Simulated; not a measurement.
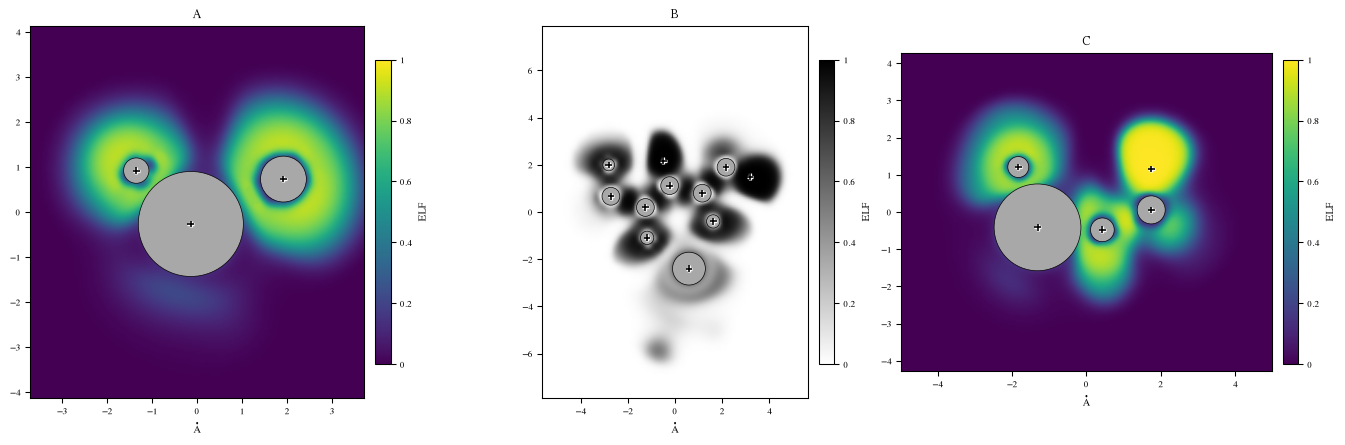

The electron localisation function of 3 systems, each on a plane through atoms (crosses mark nuclei in the plane; grey discs cover the cores).

These are results of isolated molecule in a Gaussian basis; Kohn-Sham density functional theory, functional PBE0, not measurements.

System 1: C9H8BiF3NO2 (charge +1), the plane of atoms C6, C5 and C7. Geometry: r2SCAN-D4/def2-SVP; core potentials replace the inner electrons of Bi.

```xyz
24

C     3.8745   -0.2309    0.6160
C     2.9191   -0.7640   -0.2858
C     2.3235    0.3846   -0.9272
C     2.9999    1.5206   -0.3371
C    -1.8203    1.1656    0.2454
C    -2.8248    2.2276   -0.0464
C    -2.1440   -0.1906   -0.0179
C    -1.3273   -1.2711    0.2681
C    -1.8036   -2.7002   -0.0392
Bi    1.1866    0.4336    1.2361
F    -1.8108   -3.4156    1.0825
F    -3.0243   -2.7114   -0.5709
F    -0.9516   -3.2593   -0.9026
N     3.9008    1.1285    0.5900
O    -0.7000    1.5572    0.7331
O    -0.1463   -1.2757    0.7847
H     4.5342   -0.7910    1.2840
H     2.7070   -1.8140   -0.4978
H     1.6506    0.3856   -1.7891
H     2.8623    2.5754   -0.5934
H    -2.4306    3.2183    0.2085
H    -3.1037    2.1961   -1.1127
H    -3.7489    2.0337    0.5228
H    -3.1223   -0.4030   -0.4511
```

System 2: CH5ClN2OW (SMILES C[N]=[W]([NH2])(=[O])[Cl]), the plane of atoms C1, N3 and W6. Geometry: PBE0-D4/def2-SVP; core potentials replace the inner electrons of W.

```yaml
atoms:
  - { symbol: C, position_ang: [-0.4944, -0.9875, 1.7477] }
  - { symbol: Cl, position_ang: [-1.3328, 2.8325, -0.5300] }
  - { symbol: N, position_ang: [-0.4463, -0.1492, 0.6059] }
  - { symbol: N, position_ang: [0.5232, 0.2338, -2.1195] }
  - { symbol: O, position_ang: [1.6885, 1.6610, 0.2197] }
  - { symbol: W, position_ang: [0.2024, 1.1064, -0.4174] }
  - { symbol: H, position_ang: [-1.3965, -0.7684, 2.3442] }
  - { symbol: H, position_ang: [-0.5532, -2.0458, 1.4404] }
  - { symbol: H, position_ang: [0.3913, -0.8628, 2.3953] }
  - { symbol: H, position_ang: [1.2383, 0.5594, -2.7663] }
  - { symbol: H, position_ang: [0.1843, -0.6841, -2.3894] }
```

System 3: ClH2NOSW, the plane of atoms Cl1, W5 and O3. Geometry: PBE0-D4/def2-SVP; core potentials replace the inner electrons of W.

```xyz
7

Cl   -1.3951    0.5464    3.5384
N    -2.4233    0.5461    0.2103
O     0.2312    1.5298    0.8714
S    -0.0608   -1.6116    0.9390
W    -0.8741    0.3263    1.3232
H    -3.0132   -0.2126   -0.1235
H    -2.6379    1.4192   -0.2672
```

Question: Match each panel to its system.

Answer: Panel A is system 3, ClH2NOSW: the plane holds Cl, O and W. W–O (1.70 Å): the ELF peaks at about 0.80 in the valence shell of O, 0.5 Å from its nucleus, and drops to about 0.35 between the two atoms. Panel B is system 1, C9H8BiF3NO2: the plane holds C, Bi, F, O and H. C–O (1.28 Å): the ELF peaks at about 0.85 between the atoms; a polar covalent bond. Panel C is system 2, CH5ClN2OW: the plane holds C, N, O, W and H. C–N (1.42 Å): the ELF peaks at about 0.95 between the atoms (localised, covalent bonding).

Cost: 3 timed runs behind this (inputs of 7 to 24 atoms) needed 8.1 to 11 s of wall time each, on 2 to 8 threads of various AMD EPYC and Arm Neoverse processors. Launch command of the longest: `dft run input.yaml --threads 2 --pin off --max-ram 5220MiB --events-out events.jsonl --progress --plain --runs-dir runs`. The hosts were shared, and the program was a development build.
